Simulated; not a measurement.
## Frequency calculation, with input and output: BSiH$_{5}$

BSiH$_{5}$, SMILES B[SiH3], computed with HF/STO-3G, RHF.

The geometry was optimised with HF/STO-3G. Figures and captions count atoms from 1; the log counts them from 0 in places.

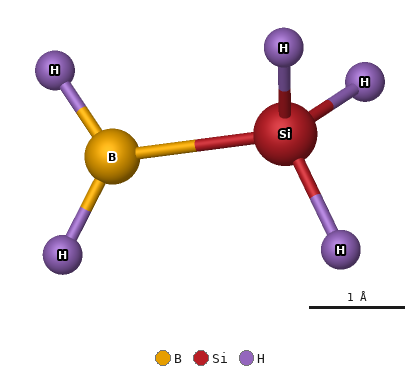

The structure (ball-and-stick view, seen at a tilt).

The input:
```yaml
crystal:
  periodic: [false, false, false]
  atoms:
    - {symbol: B, position_ang: [-0.050845, -1.155400, 0.198221]}
    - {symbol: Si, position_ang: [0.067755, 0.773927, -0.146564]}
    - {symbol: H, position_ang: [-1.082608, -1.679719, 0.288311]}
    - {symbol: H, position_ang: [0.888463, -1.825818, 0.321615]}
    - {symbol: H, position_ang: [-0.581961, 1.086910, -1.374719]}
    - {symbol: H, position_ang: [-0.589259, 1.492491, 0.892885]}
    - {symbol: H, position_ang: [1.409654, 1.239708, -0.225549]}
basis:
  gaussian:
    orbitals: STO-3G
hamiltonian:
  xc: hf
phonons:
  temperatures:
    t_min: 298.15
    t_max: 298.15
    t_step: 1
```

Hardware: 1 thread of Arm Neoverse V2, 24 GiB of memory available, shared host.

Run as:
```bash
dft run in.yaml --threads 1 --pin off --max-ram 3480MiB --events-out events.jsonl --progress --plain --runs-dir runs
```

Output:
```
Functional definition: HF
  name "HF"
  exchange = exact_x
  correlation = 0
252 factors; integrals over basis functions are off by at most 1.1e-5 eV
mean field evaluation 1: about -8512.4405 eV, gradient 1.2e1 eV
mean field evaluation 2: about -8512.4536 eV, gradient 1.2e1 eV
mean field evaluation 4: about -8513.1336 eV, gradient 3.6e-1 eV
mean field evaluation 8: about -8513.1339 eV, gradient 1.5e-5 eV
mean field -8513.13387017 eV, -312.8518993195 hartree, gradient 1.7e-5 eV, S^2 0.000000; 0 other end points of the search recorded, 0 dependent functions left out
the calculation of the forces begins
reference -8513.13387017 eV, -312.8518993195 hartree; 12, 12 occupied and 7, 7 virtual orbitals, 252 factors
these checks for a lower state are left out or cut short: stability, starts, cluster_reference, orbital_swaps, neighbouring_geometries, increment
252 factors; integrals over basis functions are off by at most 1.1e-5 eV
mean field evaluation 16: about -8513.1337 eV, gradient 3.5e-7 eV
mean field -8513.13368370 eV, -312.8518924667 hartree, gradient 3.5e-7 eV, S^2 0.000000; 0 other end points of the search recorded, 0 dependent functions left out
[... from here on the field's lines of each further geometry are left out, up to the last ...]
the calculation of the forces begins
reference -8513.13385954 eV, -312.8518989287 hartree; 12, 12 occupied and 7, 7 virtual orbitals, 252 factors
these checks for a lower state are left out or cut short: stability, starts, cluster_reference, orbital_swaps, neighbouring_geometries, increment
252 factors; integrals over basis functions are off by at most 1.1e-5 eV
mean field -8513.13385987 eV, -312.8518989408 hartree, gradient 3.5e-7 eV, S^2 0.000000; 0 other end points of the search recorded, 0 dependent functions left out
the calculation of the forces begins
reference -8513.13385987 eV, -312.8518989408 hartree; 12, 12 occupied and 7, 7 virtual orbitals, 252 factors
WARN: phonons: modes at or below zero, which the zero-point energy, F, S and C_V leave out: 1, the lowest at -29.43 cm⁻¹. A minimum has none, and a first-order saddle one
Total energy: -8513.13387017 eV, -312.8518993195 hartree
Atom 0 at    -0.050845    -1.155400     0.198221 Å, force    -0.001427    -0.000007     0.000018 eV/Å
Atom 1 at     0.067755     0.773927    -0.146564 Å, force    -0.001931    -0.000161     0.000027 eV/Å
Atom 2 at    -1.082608    -1.679719     0.288311 Å, force     0.000575    -0.000148     0.000008 eV/Å
Atom 3 at     0.888463    -1.825818     0.321615 Å, force     0.000676     0.000015    -0.000014 eV/Å
Atom 4 at    -0.581961     1.086910    -1.374719 Å, force     0.000688     0.000044     0.000433 eV/Å
Atom 5 at    -0.589259     1.492491     0.892885 Å, force     0.000670    -0.000063    -0.000403 eV/Å
Atom 6 at     1.409654     1.239708    -0.225549 Å, force     0.000748     0.000321    -0.000069 eV/Å
Dipole moment:    -0.001144    -0.027123     0.004839 e Å
Vibrations: -29.43 610.87 625.12 821.37 957.24 1098.76 1173.76 1238.73 1252.19 1520.96 2860.30 2903.05 2910.88 3170.22 3315.01 cm⁻¹, zero-point energy 1.516231 eV
```

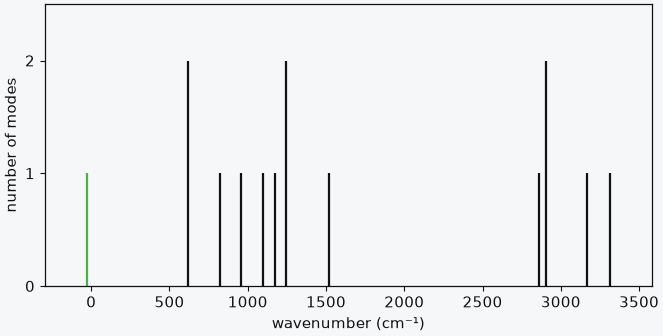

Harmonic vibrational wavenumbers from the force constants; neighbouring modes closer than 15 cm⁻¹ are counted in one stick, and imaginary ones are drawn at negative wavenumbers. 15 modes from 29i to 3315 cm⁻¹, 1 imaginary beyond 8i (29i cm⁻¹): not a clean minimum; so soft a mode can be a shallow saddle, an incomplete relaxation or noise of the force constants.

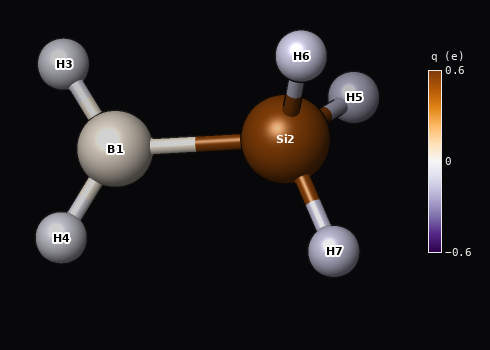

Mulliken charges, as the colour of each atom (ball-and-stick view, seen at a tilt; atoms are numbered from 1 in the order of the input; Mulliken charges depend strongly on the basis). By element: B +0.05, Si +0.57 and H −0.17 to −0.07 e.

Summary:

| quantity | value |
| --- | --- |
| outcome | converged |
| total energy | −312.851899 hartree |
| basis functions | 19 |
| largest force | 0.002 eV/Å |
| zero-point energy | 0.055720 hartree |
| dipole moment | 0.13 D |
| wavenumbers, lowest and highest | 29i and 3315 cm⁻¹ |
| wall time | 4.8 s |
| peak memory | 0.081 GiB |
